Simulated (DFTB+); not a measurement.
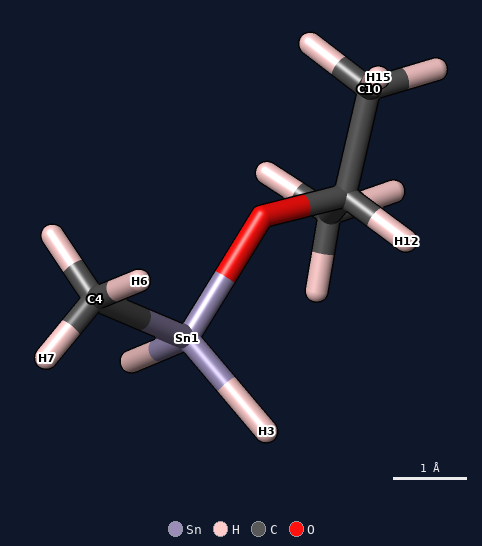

Fig. 1: The input geometry (stick view, seen at a tilt; atoms are numbered from 1 in the order of the input). Sticks mark near contacts. Bond lengths as drawn: C–C 1.52 to 1.53 Å, C–H 1.08 to 1.10 Å, C–O 1.40 Å, C–Sn 2.15 Å, H–Sn 1.70 Å and O–Sn 1.97 Å.

**Run report: C4H12OSn, energy and gradient calculation**

The run: energy and gradient calculation of C4H12OSn (SnH2Me(OiPr)). Method and program: GFN1-xTB, R-SCC, dispersion built in (DFTB+ 25.1).

The geometry comes from this level: GFN2-xTB.

### Input file (dftb_in.hsd)
```
# GFN1-XTB energy and gradient
Geometry = xyzFormat {
  <<< "mol.xyz"
}

Hamiltonian = xTB {
  Method = "GFN1-xTB"
  SCCTolerance = 1e-05
  Filling = Fermi {
    Temperature [Kelvin] = 300
  }
}

Analysis = {
  PrintForces = Yes
}

Options = {
  WriteResultsTag = Yes
}

ParserOptions = {
  ParserVersion = 14
}
```

### File mol.xyz
```
18

Sn     0.518230     1.716420     0.625230
H      0.390560     1.487130     2.303810
H      2.181580     1.877800     0.305580
C     -0.801540     3.172700    -0.236360
H     -1.824630     2.899570     0.000050
H     -0.675720     3.173200    -1.313870
H     -0.592940     4.162450     0.151990
O     -0.151860     0.112520    -0.309640
C      0.374270    -1.184650    -0.356980
C     -0.583860    -2.012890    -1.208080
C      0.536660    -1.796620     1.027730
H      1.358960    -1.164780    -0.848650
H     -1.555170    -2.054940    -0.722290
H     -0.198600    -3.020580    -1.337080
H     -0.703780    -1.546080    -2.181660
H      1.269220    -1.227910     1.599900
H     -0.415270    -1.767050     1.552040
H      0.873890    -2.826300     0.948270
```

Run as:
```bash
dftb+ > run.log
```

### Log
```
|  DFTB+ development version (commit: a23bfb2)

Reading input file 'dftb_in.hsd'
Parser version: 14

--------------------------------------------------------------------------------

Processed input in HSD format written to 'dftb_pin.hsd'

Starting initialization...
--------------------------------------------------------------------------------
OpenMP threads:              1
Chosen random seed:          1162832931
Current stacksize:           unlimited
Mode:                        Static calculation
Self consistent charges:     Yes
SCC-tolerance:                 0.100000E-04
Max. scc iterations:                    100
Shell resolved Hubbard:      Yes
Spin polarisation:           No
Nr. of up electrons:            19.000000
Nr. of down electrons:          19.000000
Periodic boundaries:         No
Electronic solver:           Relatively robust
Mixer:                       Broyden mixer
Mixing parameter:                  0.200000
Nr. of chrg. vec. in memory:            100
Max. SCC-cycles:                        100
tblite library version:      0.3.0
-> parametrization:          GFN1-xTB
-> repulsion:                Yes
-> dispersion:               Yes
-> halogen bonding:          Yes
-> electrostatics:           Yes
   -> isotropic:             Yes
   -> anisotropic:           No
   -> third-order:           Yes
Electronic temperature:              0.950045E-03 H      0.258520E-01 eV
Initial charges:             Set automatically (system chrg:   0.000E+00)
Included shells:            Sn:  s, p, d
                             H:  s, s2
                             C:  s, p
                             O:  s, p
Extra options:
                             Mulliken analysis
                             Force calculation
Force type                   original

--------------------------------------------------------------------------------

***  Geometry step: 0

 iSCC Total electronic   Diff electronic      SCC error
    1   -0.22178131E+02    0.00000000E+00    0.13333452E+01
    2   -0.22278889E+02   -0.22178131E+02    0.88826288E+00
    3   -0.22237771E+02   -0.10075796E+00    0.56836653E+00
    4   -0.22121409E+02    0.41117586E-01    0.11149542E+01
    5   -0.22327385E+02    0.11636257E+00    0.88277653E-01
    6   -0.22329183E+02   -0.20597636E+00    0.19907699E-01
    7   -0.22329130E+02   -0.17978219E-02    0.27178020E-01
    8   -0.22329249E+02    0.52402899E-04    0.67808295E-02
    9   -0.22329252E+02   -0.11846333E-03    0.40656418E-02
   10   -0.22329255E+02   -0.29531498E-05    0.44376749E-03
   11   -0.22329255E+02   -0.27808164E-05    0.20489776E-03
   12   -0.22329255E+02   -0.33583909E-08    0.75989334E-04
   13   -0.22329255E+02   -0.52858375E-08    0.25630736E-04
   14   -0.22329255E+02   -0.73509554E-09    0.11368677E-04
   15   -0.22329255E+02   -0.10345502E-09    0.62153858E-06

Total Energy:                      -22.1170784002 H         -601.8363 eV
Extrapolated to 0K:                -22.1170784002 H         -601.8363 eV
Total Mermin free energy:          -22.1170784002 H         -601.8363 eV
Force related energy:              -22.1170784002 H         -601.8363 eV

--------------------------------------------------------------------------------
--------------------------------------------------------------------------------
SCC                                    +       0.01 ( 59.8%)       0.01 ( 61.9%)
--------------------------------------------------------------------------------
Missing                                +       0.01 ( 40.2%)       0.01 ( 38.1%)
Total                                  =       0.02 (100.0%)       0.02 (100.0%)
--------------------------------------------------------------------------------
```

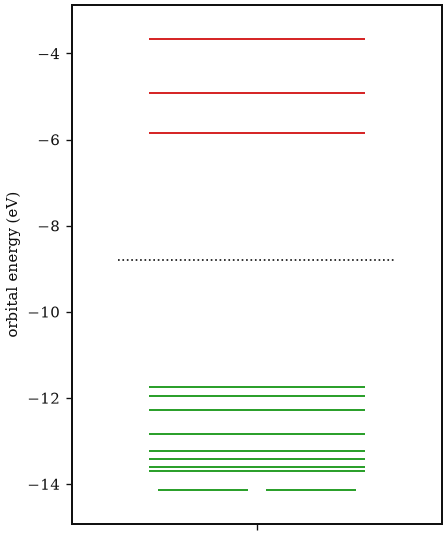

Fig. 2: Orbital energies near the frontier; the dotted line parts filled from empty levels, and levels within 0.02 eV of each other stand side by side. Highest filled −11.75 eV, lowest empty −5.85 eV, 5.90 eV apart.

### Key numbers

```csv
quantity,value
outcome,converged
Mermin free energy,−22.117078 hartree
basis functions,53
largest force,0.663 eV/Å
HOMO,−11.75 eV
LUMO,−5.85 eV
dipole moment,2.04 D
hardware,"1 thread of Intel Xeon (Granite Rapids), 32 GiB of memory available, shared host"
peak memory,0.073 GiB
```

### Notes

Settings noted for this run: scf_conv.

The DFTB+ run behind this (18 atoms in its input) took 0.06 s of wall time on one thread of Intel Xeon 6975P-C (Granite Rapids). The machine was shared with other jobs.
